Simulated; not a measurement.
## Run report: CH8BFO2, geometry relaxation (part 1 of 2)

- system: CH8BFO2
- method: UKS B3LYP-D4/STO-3G

The input holds or restrains some coordinates. It belongs to a series of runs on one base structure; here: pulled along the bonds that form and break, towards end B. Figures and captions count atoms from 1; the log counts them from 0 in places.

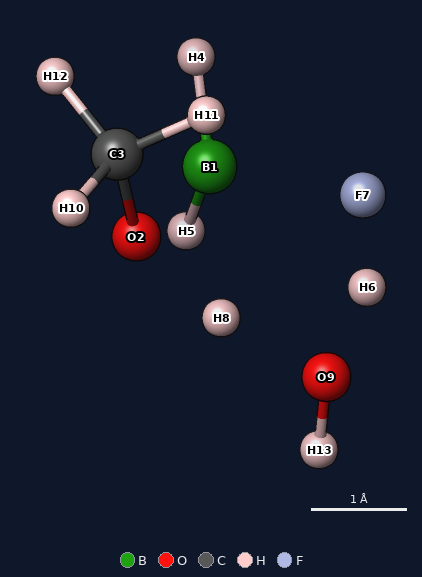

Figure 1. The input geometry (ball-and-stick view, seen at a tilt; atoms are numbered from 1 in the order of the input).

**Summary**

```csv
quantity,value
outcome,converged under the restraints of the input
total energy,−8535.9293 eV
mean-field energy,−8535.6921 eV
"largest force (length of the vector) at the end, held atoms and coordinates included",1.873 eV/Å
hardware,"1 thread of Arm Neoverse V2, 24 GiB of memory available, shared host"
wall time,37 s
peak memory,0.17 GiB
```

**Input**
```yaml
crystal:
  periodic: [false, false, false]
  atoms:
    - { symbol: B, position_ang: [-0.4586, 1.2625, 0.5562] }
    - { symbol: O, position_ang: [-0.6579, -0.1183, -0.4896] }
    - { symbol: C, position_ang: [-1.0398, -1.3007, 0.1699] }
    - { symbol: H, position_ang: [-1.0555, 1.1132, 1.5437] }
    - { symbol: H, position_ang: [-0.5368, 2.2053, -0.1255] }
    - { symbol: H, position_ang: [1.7044, 0.5182, 0.0495] }
    - { symbol: F, position_ang: [1.1683, 1.1214, 0.9429] }
    - { symbol: H, position_ang: [0.5414, -0.2512, -0.9068] }
    - { symbol: O, position_ang: [1.8098, -0.1682, -1.0149] }
    - { symbol: H, position_ang: [-1.1336, -2.0879, -0.5812] }
    - { symbol: H, position_ang: [-0.3062, -1.6047, 0.9204] }
    - { symbol: H, position_ang: [-2.0054, -1.1519, 0.6541] }
    - { symbol: H, position_ang: [1.9698, 0.4622, -1.7185] }
magnetization:
  spin_polarized: true
basis:
  gaussian: { orbitals: STO-3G }
hamiltonian:
  xc: b3lyp
  dispersion: d4
relax:
  f_tol: 0.15
  max_steps: 25
  restrain:
    - { distance: [0, 6], at: 1.41, k: 30.0 }
    - { distance: [5, 8], at: 0.97, k: 30.0 }
    - { distance: [7, 1], at: 0.97, k: 30.0 }
    - { distance: [0, 1], at: 2.8, k: 30.0 }
    - { distance: [5, 6], at: 2.18, k: 30.0 }
    - { distance: [7, 8], at: 2.27, k: 30.0 }
```

Launched with:
```bash
dft run input.yaml --threads 1 --pin off --max-ram 2048MiB --backend cpu --events-out ev --progress --plain --runs-dir out
```

**The program's output**
```
The last accepted step is kept in [file] (removed where the run ends without a failure and the disk answers)
Engine: dft, aarch64-unknown-linux-gnu
Functional definition: B3LYP
  parameter a0 = 0.2
  parameter ax = 0.72
  parameter ac = 0.81
  exchange = (1 - a0 - ax)*slater_x + ax*b88_x + a0*exact_x
  correlation = (1 - ac)*vwn_rpa_c + ac*lyp_c
499 factors; integrals over basis functions are off by at most 1.5e-5 eV
mean field evaluation 1: about -8536.5921 eV, gradient 1.2e1 eV
mean field evaluation 2: about -8536.7381 eV, gradient 1.2e1 eV
mean field evaluation 4: about -8537.5273 eV, gradient 8.9e-1 eV
mean field evaluation 8: about -8537.4618 eV, gradient 7.0e-3 eV
mean field -8537.46179658 eV, -313.7459341250 hartree, gradient 7.9e-6 eV, S^2 0.000000; 0 other end points of the search recorded, 0 dependent functions left out
the calculation of the forces begins
reference -8537.46198790 eV, -313.7459411558 hartree; 22, 22 occupied and 11, 11 virtual orbitals, 499 factors
relax step   1: F+E_penalty+E_count = -8537.75698734 eV  Δ(F+E_penalty+E_count) = +0.000e0 eV  max|allowed force component| = 5.463e0 eV/Å  E_restraint = 49.70939458 eV  max|allowed force component, restraints' pulls added| = 3.759e1 eV/Å  Δτ_max = 0.0000 Å  (24 SCF iters, accepted)
  distance B 0 - F 6 = 1.6782 Å
  distance H 5 - O 8 = 1.2709 Å
  distance H 7 - O 1 = 1.2767 Å
  distance B 0 - O 1 = 1.7436 Å
  distance H 5 - F 6 = 1.2039 Å
  distance H 7 - O 8 = 1.2757 Å
these checks for a lower state are left out or cut short: starts, cluster_reference, orbital_swaps, neighbouring_geometries, increment
499 factors; integrals over basis functions are off by at most 1.7e-5 eV
mean field evaluation 16: about -8536.6691 eV, gradient 1.5e0 eV
mean field -8536.63524989 eV, -313.7155590943 hartree, gradient 1.7e-5 eV, S^2 0.000000; 0 other end points of the search recorded, 0 dependent functions left out
[... from here on the field's lines of each further geometry are left out, up to the last ...]
relax step   2: F+E_penalty+E_count = -8536.91901642 eV  Δ(F+E_penalty+E_count) = +8.380e-1 eV  max|allowed force component| = 5.667e0 eV/Å  E_restraint = 20.45714197 eV  max|allowed force component, restraints' pulls added| = 2.157e1 eV/Å  Δτ_max = 0.1949 Å  (30 SCF iters, accepted)
relax step   3: F+E_penalty+E_count = -8535.75971915 eV  Δ(F+E_penalty+E_count) = +1.159e0 eV  max|allowed force component| = 5.886e0 eV/Å  E_restraint = 5.55644439 eV  max|allowed force component, restraints' pulls added| = 1.023e1 eV/Å  Δτ_max = 0.1948 Å  (29 SCF iters, accepted)
relax step   4: F+E_penalty+E_count = -8535.49718522 eV  Δ(F+E_penalty+E_count) = +2.625e-1 eV  max|allowed force component| = 3.224e0 eV/Å  E_restraint = 0.42186650 eV  max|allowed force component, restraints' pulls added| = 2.446e0 eV/Å  Δτ_max = 0.1954 Å  (26 SCF iters, accepted)
relax step   5: F+E_penalty+E_count = -8535.62832529 eV  Δ(F+E_penalty+E_count) = -1.311e-1 eV  max|allowed force component| = 1.802e0 eV/Å  E_restraint = 0.09049359 eV  max|allowed force component, restraints' pulls added| = 1.658e0 eV/Å  Δτ_max = 0.1947 Å  (25 SCF iters, accepted)
relax step   6: F+E_penalty+E_count = -8535.74853898 eV  Δ(F+E_penalty+E_count) = -1.202e-1 eV  max|allowed force component| = 3.137e0 eV/Å  E_restraint = 0.11502257 eV  max|allowed force component, restraints' pulls added| = 2.793e0 eV/Å  Δτ_max = 0.1947 Å  (27 SCF iters, accepted)
relax step   7: F+E_penalty+E_count = -8535.83346147 eV  Δ(F+E_penalty+E_count) = -8.492e-2 eV  max|allowed force component| = 1.789e0 eV/Å  E_restraint = 0.07823628 eV  max|allowed force component, restraints' pulls added| = 1.487e0 eV/Å  Δτ_max = 0.1995 Å  (29 SCF iters, accepted)
relax step   8: F+E_penalty+E_count = -8535.91579864 eV  Δ(F+E_penalty+E_count) = -8.234e-2 eV  max|allowed force component| = 1.468e0 eV/Å  E_restraint = 0.11024892 eV  max|allowed force component, restraints' pulls added| = 5.306e-1 eV/Å  Δτ_max = 0.1999 Å  (25 SCF iters, accepted)
relax step   9: F+E_penalty+E_count = -8535.91977795 eV  Δ(F+E_penalty+E_count) = -3.979e-3 eV  max|allowed force component| = 1.434e0 eV/Å  E_restraint = 0.10280305 eV  max|allowed force component, restraints' pulls added| = 3.077e-1 eV/Å  Δτ_max = 0.0472 Å  (25 SCF iters, accepted)
relax step  10: F+E_penalty+E_count = -8535.92733686 eV  Δ(F+E_penalty+E_count) = -7.559e-3 eV  max|allowed force component| = 1.446e0 eV/Å  E_restraint = 0.10402919 eV  max|allowed force component, restraints' pulls added| = 2.153e-1 eV/Å  Δτ_max = 0.0598 Å  (24 SCF iters, accepted)
the calculation of the forces begins
reference -8535.69212292 eV, -313.6808998172 hartree; 22, 22 occupied and 11, 11 virtual orbitals, 499 factors
relax step  11: F+E_penalty+E_count = -8535.92906585 eV  Δ(F+E_penalty+E_count) = -1.729e-3 eV  max|allowed force component| = 1.420e0 eV/Å  E_restraint = 0.10391115 eV  max|allowed force component, restraints' pulls added| = 1.111e-1 eV/Å  Δτ_max = 0.0265 Å  (25 SCF iters, accepted)
  distance B 0 - F 6 = 1.3516 Å
  distance H 5 - O 8 = 1.0046 Å
  distance H 7 - O 1 = 1.0078 Å
  distance B 0 - O 1 = 2.7762 Å
  distance H 5 - F 6 = 2.1722 Å
  distance H 7 - O 8 = 2.2538 Å
499 factors; integrals over basis functions are off by at most 2.3e-5 eV
mean field evaluation 96: about -8535.6917 eV, gradient 1.4e-1 eV
```

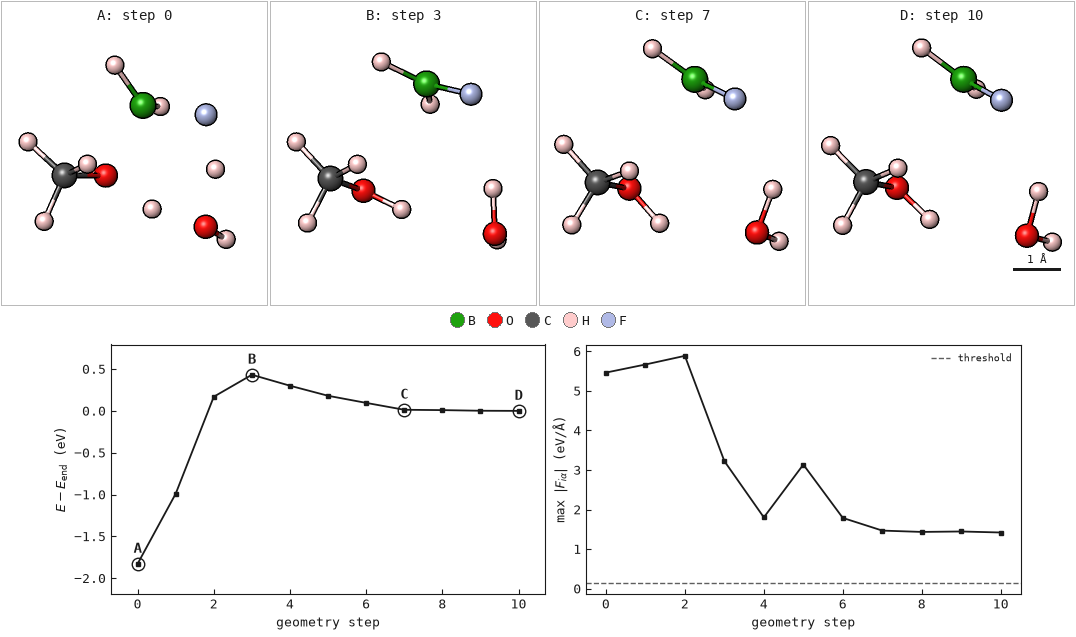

Figure 2. Frames of the restrained relaxation (ball-and-stick view, seen at a tilt) above the curves, on which the letters mark them (the first geometry is step 0 here and step 1 in the log).

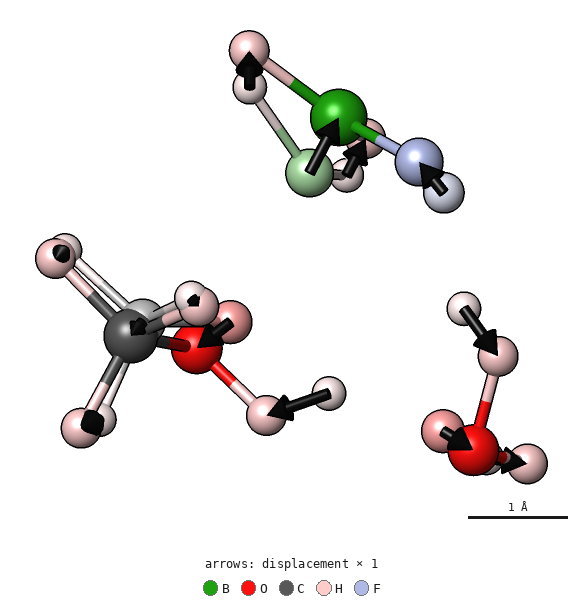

Figure 3. Start (faint) and end (solid) with the displacements as black arrows, at true length (ball-and-stick view, seen at a tilt). The two geometries are laid on each other by the best rigid fit. After 10 geometry steps the energy has risen by 1.828 eV. The largest force component goes from 5.5 to 1.4 eV/Å. The atom that moves furthest after the best rigid fit is H8 (0.71 Å). Largest moves by element: H 0.71 Å, B 0.65 Å, O 0.45 Å, F 0.41 Å, C 0.21 Å. Among the contacts that change: B1–F7 1.678 → 1.352 Å, O2–H8 1.277 → 1.008 Å, H6–O9 1.271 → 1.005 Å, O9–H13 0.958 → 1.025 Å. Among the angles that change: O2–C3–H10 107.9° → 112.4°, O2–C3–H12 109.5° → 106.9°, H4–B1–H5 124.4° → 122.2°. (Atoms are counted from 1 in the order of the input.)

```
mean field -8535.69191760 eV, -313.6808922721 hartree, gradient 1.6e-5 eV, S^2 0.000000; 1 other end points of the search recorded, 0 dependent functions left out
the calculation of the forces begins
reference -8535.69212292 eV, -313.6808998172 hartree; 22, 22 occupied and 11, 11 virtual orbitals, 499 factors
Total energy: -8535.92927117 eV, -313.6896148548 hartree
Atom 0 at    -0.386726     1.782304     0.943380 Å, force     1.419998    -1.214221    -0.127296 eV/Å
Atom 1 at    -0.941093    -0.332145    -0.768007 Å, force    -0.745002     0.699930     0.872056 eV/Å
Atom 2 at    -1.070733    -1.497672     0.114599 Å, force    -0.026698     0.009597     0.007277 eV/Å
Atom 3 at    -1.256927     1.502783     1.687074 Å, force    -0.038255     0.007434     0.000980 eV/Å
Atom 4 at    -0.518395     2.593594     0.098426 Å, force     0.012807     0.002781    -0.028560 eV/Å
Atom 5 at     2.215729     0.284645    -0.239082 Å, force    -0.100603     0.636693     1.031721 eV/Å
Atom 6 at     0.832103     1.232671     1.141289 Å, force    -1.390100     0.586290    -0.405224 eV/Å
Atom 7 at    -0.052777    -0.509757    -1.209553 Å, force     1.380608    -0.101654    -0.421722 eV/Å
Atom 8 at     2.179793    -0.218172    -1.108075 Å, force    -0.532092    -0.595948    -0.946542 eV/Å
Atom 9 at    -1.153000    -2.451046    -0.452368 Å, force     0.006205    -0.007087     0.006339 eV/Å
Atom 10 at    -0.224349    -1.596290     0.829700 Å, force    -0.001133     0.003385    -0.004660 eV/Å
Atom 11 at    -2.001494    -1.359085     0.697325 Å, force     0.016117    -0.020632    -0.009202 eV/Å
Atom 12 at     2.377768     0.568070    -1.734509 Å, force    -0.001850    -0.006569     0.024832 eV/Å
Dipole moment:     0.314580     0.012540     0.024377 e Å
```
